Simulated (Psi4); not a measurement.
MgBrCl: single-point calculation

The run: single-point calculation of MgBrCl, SMILES [Cl][Mg][Br]. Method and program: CCSD(T)/STO-3G, RHF (Psi4 1.11).

The geometry comes from this level: PBE0-D4/def2-TZVP.

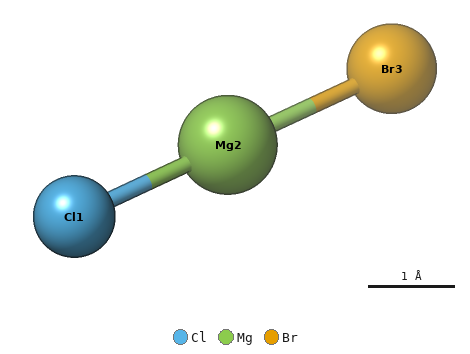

Fig. 1: The structure (ball-and-stick view, seen at an oblique angle; atoms are numbered from 1 in the order of the input). Sticks mark near contacts. Bond lengths as drawn: Br–Mg 2.32 Å and Cl–Mg 2.17 Å.

Input (input.dat):
```
memory 1600 mb

molecule {
  0 1
  Cl     1.62629830     3.60503053     1.26876212
  Mg     0.02570028     0.04251884     0.01927521
  Br    -1.67240762    -3.77019259    -1.31298171
  units au
  symmetry c1
}

set basis STO-3G
set reference rhf
set puream true
set scf_type pk
set num_frozen_docc 15

e_tot = energy("ccsd(t)")
```

Run on 1 thread of Intel Xeon (Granite Rapids), 16 GiB of memory available, shared host.

Launch command:
```bash
psi4 input.dat output.dat -n 1
```

What the program printed:
```
Psi4 1.11 release

   => Loading Basis Set <=

    Name: STO-3G
    Role: ORBITAL
    Keyword: BASIS

         ---------------------------------------------------------
                                   SCF
                              RHF Reference
                        1 Threads,   1525 MiB Core
         ---------------------------------------------------------

  ==> Geometry <==

    Molecular point group: c1
    Full point group: Cs

    Geometry (in Bohr), charge = 0, multiplicity = 1:

       Center              X                  Y                   Z               Mass
    ------------   -----------------  -----------------  -----------------  -----------------
         CL           2.592379729820     4.928092415719     0.000000000000    34.968852682000
         MG           0.678155240381     1.301749119049     0.000000000000    23.985041697000
         BR          -1.354794460159    -2.579276892776    -0.000000000000    78.918337600000

  Running in c1 symmetry.

  Rotational constants: A =  69738.77587  B =      0.03334  C =      0.03334 [cm^-1]
  Rotational constants: A = 2090715903.69164  B =    999.41036  C =    999.40988 [MHz]
  Nuclear repulsion =  215.762851523603189

  Charge       = 0
  Multiplicity = 1
  Electrons    = 64
  Nalpha       = 32
  Nbeta        = 32

  ==> Algorithm <==

  SCF Algorithm Type is PK.
  DIIS enabled.
  MOM disabled.
  Fractional occupation disabled.
  Guess Type is SAD.
  Energy threshold   = 1.00e-08
  Density threshold  = 1.00e-08
  Integral threshold = 1.00e-12

  ==> Primary Basis <==

  Basis Set: STO-3G
    Blend: STO-3G
    Number of shells: 18
    Number of basis functions: 36
    Number of Cartesian functions: 37
    Spherical Harmonics?: true
    Max angular momentum: 2

  ==> Integral Setup <==

  Using in-core PK algorithm.
   Calculation information:
      Number of atoms:                   3
      Number of AO shells:              18
      Number of primitives:             54
      Number of atomic orbitals:        37
      Number of basis functions:        36

      Integral cutoff                 1.00e-12
      Number of threads:                 1

  Performing in-core PK
  Using 444222 doubles for integral storage.
  We computed 9643 shell quartets total.
  Whereas there are 14706 unique shell quartets.

  ==> DiskJK: Disk-Based J/K Matrices <==

    J tasked:                  Yes
    K tasked:                  Yes
    wK tasked:                  No
    Memory [MiB]:             1144
    Schwarz Cutoff:          1E-12

  Minimum eigenvalue in the overlap matrix is 3.4174387152E-01.
  Reciprocal condition number of the overlap matrix is 1.9713363342E-01.
    Using symmetric orthogonalization.

  ==> Pre-Iterations <==

  SCF Guess: Superposition of Atomic Densities via on-the-fly atomic UHF (no occupation information).

   -------------------------
    Irrep   Nso     Nmo
   -------------------------
     A         36      36
   -------------------------
    Total      36      36
   -------------------------

  ==> Iterations <==

                        Total Energy        Delta E     RMS |[F,P]|

   @RHF iter SAD: -3193.93692557521490   -3.19394e+03   0.00000e+00
   @RHF iter   1: -3196.46714594250125   -2.53022e+00   8.17939e-03 ADIIS/DIIS
   @RHF iter   2: -3196.56722864617495   -1.00083e-01   1.62831e-03 ADIIS/DIIS
   @RHF iter   3: -3196.56922274098588   -1.99409e-03   3.09545e-04 ADIIS/DIIS
   @RHF iter   4: -3196.56943604408661   -2.13303e-04   6.01072e-05 DIIS
   @RHF iter   5: -3196.56944596706762   -9.92298e-06   6.34269e-06 DIIS
   @RHF iter   6: -3196.56944606901970   -1.01952e-07   7.12552e-07 DIIS
   @RHF iter   7: -3196.56944606992693   -9.07221e-10   8.15807e-08 DIIS
   @RHF iter   8: -3196.56944606994011   -1.31877e-11   1.56206e-08 DIIS
   @RHF iter   9: -3196.56944606994193   -1.81899e-12   1.27689e-09 DIIS
  Energy and wave function converged.

  ==> Post-Iterations <==

    Orbital Energies [Eh]
    ---------------------

    Doubly Occupied:

       1A   -484.350404     2A   -103.532914     3A    -63.081884
       4A    -57.630949     5A    -57.629700     6A    -57.629700
       7A    -48.697984     8A    -10.235701     9A     -9.039405
      10A     -7.678210    11A     -7.675044    12A     -7.675044
      13A     -6.788174    14A     -6.780623    15A     -6.780623
      16A     -3.793997    17A     -2.233210    18A     -2.231559
      19A     -2.231559    20A     -2.142442    21A     -2.140053
      22A     -2.140053    23A     -2.132922    24A     -2.132922
      25A     -0.927016    26A     -0.805418    27A     -0.386811
      28A     -0.343586    29A     -0.343586    30A     -0.325401
      31A     -0.282854    32A     -0.282854

    Virtual:

      33A      0.268429    34A      0.416519    35A      0.416521
      36A      0.747414

    Final Occupation by Irrep:
              A
    DOCC [    32 ]
    NA   [    32 ]
    NB   [    32 ]

  @RHF Final Energy: -3196.56944606994193

   => Energetics <=

    Nuclear Repulsion Energy =            215.7628515236031888
    One-Electron Energy =               -4904.4993974870221791
    Two-Electron Energy =                1492.1670998934775980
    Total Energy =                      -3196.5694460699414776

Computation Completed

Properties will be evaluated at   0.000000,   0.000000,   0.000000 [a0]

Properties computed using the SCF density matrix

 Multipole Moments:

 ------------------------------------------------------------------------------------
     Multipole            Electronic (a.u.)      Nuclear  (a.u.)        Total (a.u.)
 ------------------------------------------------------------------------------------

 L = 1.  Multiply by 2.5417464519 to convert [e a0] to [Debye]
 Dipole X            :         -4.8701432            4.7905122           -0.0796310
 Dipole Y            :         -9.2564846            9.1238692           -0.1326153
 Dipole Z            :         -0.0000000            0.0000000            0.0000000
 Magnitude           :                                                    0.1546865

 ------------------------------------------------------------------------------------

	total time  =          0 seconds =       0.00 minutes
 MINTS: Wrapper to libmints.

   Calculation information:
      Number of threads:                 1
      Number of atoms:                   3
      Number of AO shells:              18
      Number of SO shells:              18
      Number of primitives:             54
      Number of atomic orbitals:        37
      Number of basis functions:        36

      Number of irreps:                  1
      Integral cutoff                 1.00e-12
      Number of functions per irrep: [  36 ]

 OEINTS: Overlap, kinetic, potential, dipole, and quadrupole integrals
         stored in file 35.

      Computing two-electron integrals...done
      Computed 71251 non-zero two-electron integrals.
        Stored in file 33.

	Wfn Parameters:
	--------------------
	Wavefunction         = CCSD_T
	Number of irreps     = 1
	Number of MOs        = 36
	Number of active MOs = 21
	AO-Basis             = NONE
	Semicanonical        = false
	Reference            = RHF
	Print Level          = 1

	IRREP	# MOs	# FZDC	# DOCC	# SOCC	# VIRT	# FZVR
	-----	-----	------	------	------	------	------
	 A	   36	    15	    17	    0	    4	    0
	Transforming integrals...
	IWL integrals will be deleted.
	(OO|OO)...
	Presorting SO-basis two-electron integrals.
	Sorting File: SO Ints (nn|nn) nbuckets = 1
	Constructing frozen core operators
	Starting first half-transformation.
	Sorting half-transformed integrals.
	First half integral transformation complete.
	Starting second half-transformation.
	Two-electron integral transformation complete.
	(OO|OV)...
	Starting second half-transformation.
	Two-electron integral transformation complete.
	(OO|VV)...
	Starting second half-transformation.
	Two-electron integral transformation complete.
	(OV|OO)...
	Starting first half-transformation.
	Sorting half-transformed integrals.
	First half integral transformation complete.
	Starting second half-transformation.
	Two-electron integral transformation complete.
	(OV|OV)...
	Starting second half-transformation.
	Two-electron integral transformation complete.
	(OV|VV)...
	Starting second half-transformation.
	Two-electron integral transformation complete.
	(VV|OO)...
	Starting first half-transformation.
	Sorting half-transformed integrals.
	First half integral transformation complete.
	Starting second half-transformation.
	Two-electron integral transformation complete.
	(VV|OV)...
	Starting second half-transformation.
	Two-electron integral transformation complete.
	(VV|VV)...
	Starting second half-transformation.
	Two-electron integral transformation complete.
	Frozen core energy     =  -3115.67421481285601

	Size of irrep 0 of <ab|cd> integrals:      0.000 (MW) /      0.002 (MB)
	Total:                                     0.000 (MW) /      0.002 (MB)

	Size of irrep 0 of <ia|bc> integrals:      0.001 (MW) /      0.009 (MB)
	Total:                                     0.001 (MW) /      0.009 (MB)

	Size of irrep 0 of tijab amplitudes:       0.005 (MW) /      0.037 (MB)
	Total:                                     0.005 (MW) /      0.037 (MB)

	Nuclear Rep. energy          =    215.76285152360319
	SCF energy                   =  -3196.56944606994193
	One-electron energy          =   -543.56368250223886
	Two-electron energy          =    246.90559972155214
	Reference energy             =  -3196.56944606993966

	total time  =          1 seconds =       0.02 minutes
            **************************
            *                        *
            *        CCENERGY        *
            *                        *
            **************************

    Nuclear Rep. energy (wfn)     =  215.762851523603189
    SCF energy          (wfn)     = -3196.569446069941932
    Reference energy    (file100) = -3196.569446069939659

    Input parameters:
    -----------------
    Wave function   =     CCSD_T
    Reference wfn   =     RHF
    Brueckner       =     No
    Memory (Mbytes) =     1600.0
    Maxiter         =     50
    R_Convergence   =     1.0e-07
    E_Convergence   =     1.0e-06
    Restart         =     Yes
    DIIS            =     Yes
    AO Basis        =     NONE
    ABCD            =     NEW
    Cache Level     =     2
    Cache Type      =     LOW
    Print Level     =     1
    Num. of threads =     1
    # Amps to Print =     10
    Print MP2 Amps? =     No
    Analyze T2 Amps =     No
    Print Pair Ener =     No
    Local CC        =     No
    SCS-MP2         =     False
    SCSN-MP2        =     False
    SCS-CCSD        =     False

MP2 correlation energy -0.0336651357975333
                Solving CC Amplitude Equations
                ------------------------------
  Iter             Energy              RMS        T1Diag      D1Diag    New D1Diag    D2Diag
  ----     ---------------------    ---------   ----------  ----------  ----------   --------
     0        -0.033665135797533    0.000e+00    0.000000    0.000000    0.000000    0.070680
     1        -0.034986879523109    2.886e-02    0.003905    0.015537    0.015537    0.081190
     2        -0.036899268322778    1.054e-02    0.005122    0.021821    0.021821    0.089292
     3        -0.037161635667928    3.246e-03    0.005691    0.024772    0.024772    0.091349
     4        -0.037132984684091    4.590e-04    0.005707    0.025013    0.025013    0.091502
     5        -0.037132901555845    1.479e-04    0.005708    0.025103    0.025103    0.091529
     6        -0.037134373666502    3.561e-05    0.005709    0.025122    0.025122    0.091536
     7        -0.037134361090922    7.543e-06    0.005708    0.025122    0.025122    0.091535
     8        -0.037134376758915    1.681e-06    0.005708    0.025122    0.025122    0.091535
     9        -0.037134371183583    2.820e-07    0.005708    0.025122    0.025122    0.091535
    10        -0.037134368639494    8.855e-08    0.005708    0.025122    0.025122    0.091535

    Iterations converged.

    Largest TIA Amplitudes:
             11   0         0.0215140975
             14   0        -0.0126839194
             13   1        -0.0090512481
             12   2        -0.0090511432
             15   1         0.0088638686
             16   2         0.0088637491
              2   1        -0.0064996909
              3   2        -0.0064996541
             14   3         0.0055923843
              1   3         0.0054631252

    Largest TIjAb Amplitudes:
     14  14   0   0        -0.0501623817
     11  11   0   0        -0.0445171582
     14  14   0   3         0.0225270714
     14  14   3   0         0.0225270714
     11  14   0   3        -0.0214780477
     14  11   3   0        -0.0214780477
     14  14   3   3        -0.0204246720
     11  11   0   3        -0.0199404737
     11  11   3   0        -0.0199404737
     11  11   3   3        -0.0176640208

    SCF energy       (wfn)                    = -3196.569446069941932
    Reference energy (file100)                = -3196.569446069939659

    Opposite-spin MP2 correlation energy      =   -0.025657380645271
    Same-spin MP2 correlation energy          =   -0.008007755152263
    Singles MP2 correlation energy            =   -0.000000000000000
    MP2 correlation energy                    =   -0.033665135797533
      * MP2 total energy                      = -3196.603111205737150

    Opposite-spin CCSD correlation energy     =   -0.028876229442597
    Same-spin CCSD correlation energy         =   -0.008258139196896
    Singles CCSD correlation energy           =    0.000000000000000
    CCSD correlation energy                   =   -0.037134368639494
      * CCSD total energy                     = -3196.606580438578931

            **************************
            *                        *
            *        CCTRIPLES       *
            *                        *
            **************************

    Wave function   =    CCSD_T
    Reference wfn   =      RHF

    Nuclear Rep. energy (wfn)                =  215.762851523603189
    SCF energy          (wfn)                = -3196.569446069941932
    Reference energy    (file100)            = -3196.569446069939659
    CCSD energy         (file100)            =   -0.037134368639494
    Total CCSD energy   (file100)            = -3196.606580438578931

    Number of ijk index combinations:              969
    Approx. words needed per explicit thread:             256
    Number of threads for explicit ijk threading:    1

    MKL num_threads set to 1 for explicit threading.

    (T) energy                                =   -0.001553083057919
      * CCSD(T) total energy                  = -3196.608133521637228

    Psi4 run time: 0:00:02.93
```

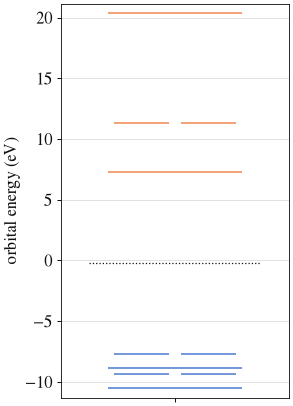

Fig. 2: Orbital energies near the frontier (SCF reference); the dotted line parts filled from empty levels, and levels within 0.02 eV of each other stand side by side. Highest filled −7.70 eV, lowest empty 7.30 eV, 15.00 eV apart.

Key numbers:

- outcome: converged
- total energy: −3196.608134 hartree
- SCF energy: −3196.569446 hartree
- MP2 energy: −3196.603111 hartree
- CCSD energy: −3196.606580 hartree
- correlation energy: −0.038687 hartree
- (T) correction: −0.001553 hartree
- basis functions: 36
- T1 diagnostic: 0.006
- HOMO of the SCF reference: −7.70 eV
- LUMO of the SCF reference: 7.30 eV
- wall time: 4.2 s
- peak memory: 0.19 GiB
